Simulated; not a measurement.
## CHF2 (charge −1): single-point calculation

CHF2, charge −1, computed with RHF/def2-TZVPD.

Figures and captions count atoms from 1; the log counts them from 0 in places.

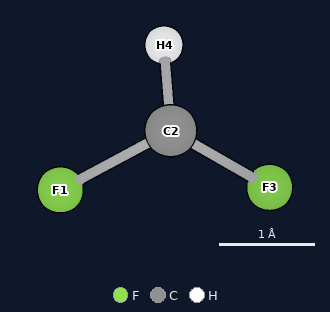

*The structure (ball-and-stick view, seen at a tilt; atoms are numbered from 1 in the order of the input).*

Bond lengths as drawn: C–F 1.46 Å and C–H 1.12 Å.

## Input file
```yaml
crystal:
  periodic: [false, false, false]
  atoms:
    - { symbol: F, position_ang: [-1.205251, 0.285932, -0.219047] }
    - { symbol: C, position_ang: [0.062182, 0.109464, 0.490045] }
    - { symbol: F, position_ang: [0.459852, -1.166053, -0.105981] }
    - { symbol: H, position_ang: [0.62356, 0.692542, -0.289476] }
total_charge: -1
basis:
  gaussian: { orbitals: def2-TZVPD }
hamiltonian:
  xc: hf
output:
  forces: true
```

Command:
```bash
dft run input.yaml --threads 1 --pin off --max-ram 2560MiB --backend cpu --events-out ev --progress --plain --runs-dir out
```

## The program's output
```
Engine: dft, aarch64-unknown-linux-gnu
Functional definition: HF
  exchange = exact_x
  correlation = 0
761 factors; their error is unknown
mean field evaluation 1: about -6456.7321 eV, gradient 2.5e1 eV
mean field evaluation 2: about -6457.9850 eV, gradient 1.2e1 eV
mean field evaluation 4: about -6458.2404 eV, gradient 1.0e0 eV
mean field evaluation 8: about -6458.3319 eV, gradient 4.4e-2 eV
mean field -6458.33194389 eV, -237.3393213233 hartree, gradient 1.7e-5 eV, S^2 0.000000; 0 other end points of the search recorded, 0 dependent functions left out
the calculation of the forces begins
reference -6458.33194389 eV, -237.3393213233 hartree; 13, 13 occupied and 113, 113 virtual orbitals, 761 factors
Total energy: -6458.33194389 eV, -237.3393213233 hartree
Atom 0 at    -1.205251     0.285932    -0.219047 Å, force    -0.396383    -0.160931     0.732930 eV/Å
Atom 1 at     0.062182     0.109464     0.490045 Å, force     0.244268     0.058791    -2.842334 eV/Å
Atom 2 at     0.459852    -1.166053    -0.105981 Å, force    -0.162637    -0.364759     0.748802 eV/Å
Atom 3 at     0.623560     0.692542    -0.289476 Å, force     0.314752     0.466899     1.360603 eV/Å
Dipole moment:     0.013163    -0.014066    -0.374489 e Å
```

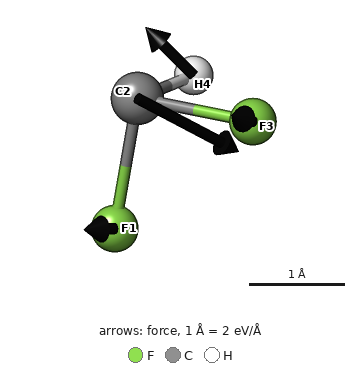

*Forces on the atoms as black arrows (ball-and-stick view, seen at a tilt; atoms are numbered from 1 in the order of the input).*

The largest act on C2 (2.85 eV/Å); H4 (1.47 eV/Å). The geometry is not a stationary point of this energy.

## Key numbers

```tsv
quantity	value
outcome	converged
total energy	−6458.3319 eV
mean-field energy	−6458.3319 eV
largest force (length of the vector)	2.853 eV/Å
hardware	1 thread of Arm Neoverse N1, 98 GiB of memory available, shared host
wall time	1.9 s
peak memory	0.17 GiB
```
